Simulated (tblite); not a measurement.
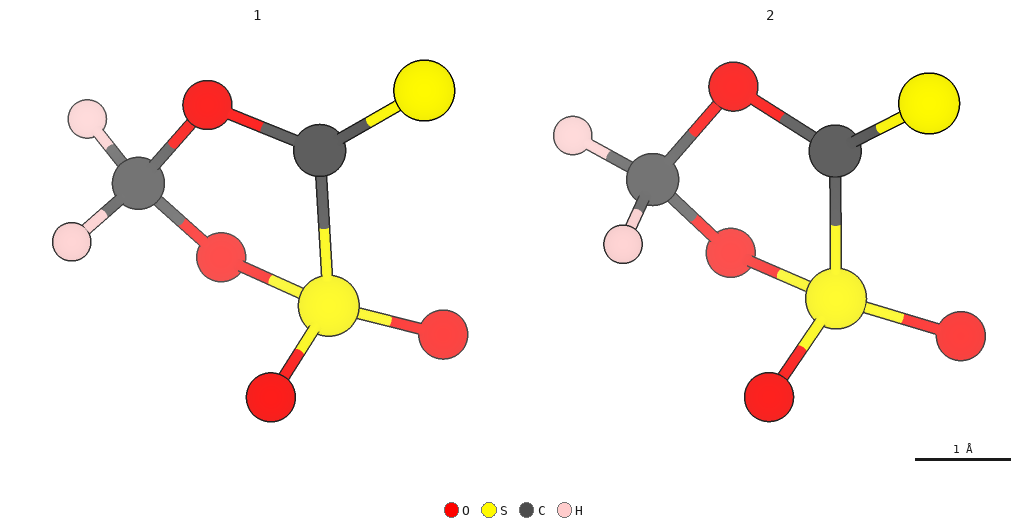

Two geometries of C$_{2}$H$_{2}$O$_{4}$S$_{2}$, drawn at one scale. One is the start of a relaxation, the other its converged end. Style: ball-and-stick. Shown at a tilt.

Method: GFN2-xTB geometry optimisation, gas phase (tblite). 

Question: Which geometry has the lower energy?

Answer: Structure 1 is the relaxed one. The energy falls by 73.8 kJ/mol in 40 geometry steps. The atom that moves furthest after the best rigid fit is an H atom (0.46 Å). Largest moves by element: H 0.46 Å, O 0.41 Å, S 0.26 Å, C 0.05 Å. Some distances before and after: C–O 1.408 → 1.313 Å, C–S 1.774 → 1.848 Å, O–S 1.497 → 1.425 Å, O–S 1.466 → 1.415 Å. Bond angles that change, for instance: S–O–C 97.0° → 105.2°, O–C–H 105.5° → 111.5°, C–O–C 108.0° → 113.6°. Groups turn about C–O by about 35°, C–O by about 25°.
